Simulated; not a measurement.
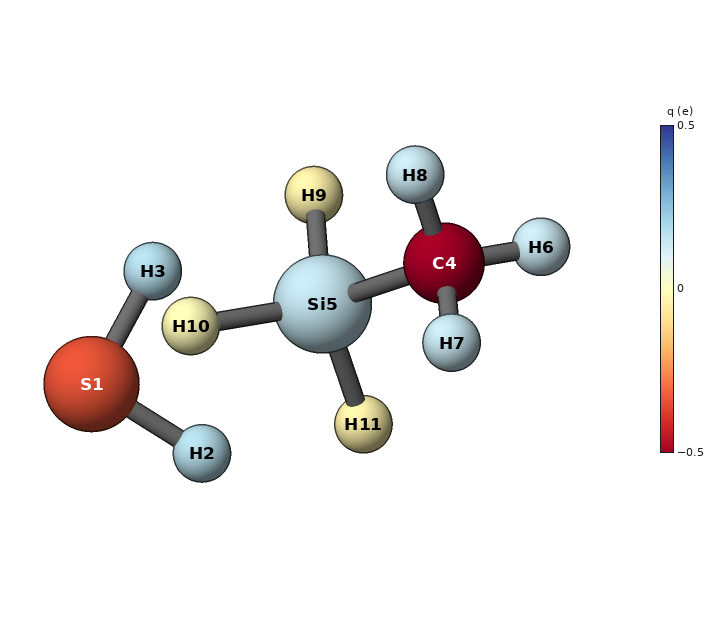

Atoms are coloured by their Mulliken charges. Computed geometry: PBE0-D4/def2-TZVP optimisation. Properties computed with RKS PBE0-D4/def2-TZVP.

Question: Which atom carries the highest charge (most positive or least negative)?

Answer: H2, H3 (0.18 e).

Question: And the lowest?

Answer: C4 (−0.50 e).

List the Mulliken charges.

```csv
atom,value (e)
S1,−0.34
H2,0.18
H3,0.18
C4,−0.50
Si5,0.15
H6,0.14
H7,0.14
H8,0.14
H9,−0.04
H10,−0.02
H11,−0.04
```

Mulliken values depend strongly on the basis set and can even reverse the polarity of a bond.

The PBE0-D4/def2-TZVP vibrational analysis behind this (11 atoms in its input) took 46 s of wall time on 4 threads of Intel Xeon Platinum 8581C. The host was shared, and the program was a development build.
